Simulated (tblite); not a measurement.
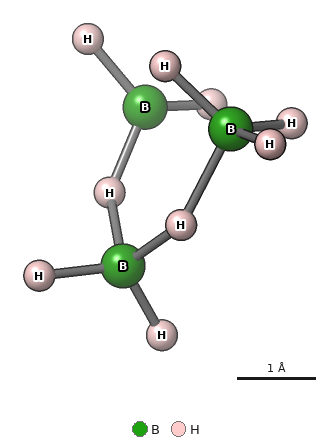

**Figure 1.** The input geometry (ball-and-stick view, seen at a tilt). Bond lengths as drawn: B–H 1.16 to 1.41 Å.

# B3H9: relaxed scan

- system: B3H9
- method: GFN2-xTB relaxed scan under a harmonic restraint, gas phase (tblite 0.8.0)

Input
```
{"job": {"xc": "GFN2-xTB", "basis": "xTB", "coordinate": [["d", [3, 4], 1], ["d", [1, 4], -1]], "kind": "drive"}, "charge": 0, "multiplicity": 1}
B     -0.166833     0.959547    -0.983016
H      0.576420     1.564740    -0.294792
H     -0.044973     1.236704    -2.123817
H     -1.301182     0.883211    -0.666387
B     -0.376064     0.258729     1.353706
H     -1.519986     0.193490     1.553967
H      0.306707     0.970740     1.970677
H      0.147186    -0.776239     0.977741
B      0.545267    -1.274107    -0.257472
H      1.692928    -1.458454    -0.102153
H     -0.163730    -2.192449    -0.430112
H      0.323602    -0.361357    -1.046209
```

The first line tells a small driver script what to run in tblite; the rest is the geometry in Å.

Command:
```bash
OMP_NUM_THREADS=1 python <driver script> task.json out
```

What the program printed
```
point  coordinate     E/eV
  0      0.165     -224.11862
  1      0.334     -224.17704
  2      0.502     -224.27282
  3      0.666     -224.39926
  4      0.824     -224.53357
  5      0.975     -224.65738
  6      1.125     -224.76141
  7      1.274     -224.84277
```

Results in brief

```tsv
quantity	value
outcome	converged
hardware	1 CPU thread, shared host
peak memory	0.18 GiB
```

Cost: the tblite run behind this (12 atoms in its input) took 0.45 s on one thread of Arm Neoverse V2. The machine was shared with other jobs, which can slow a run.
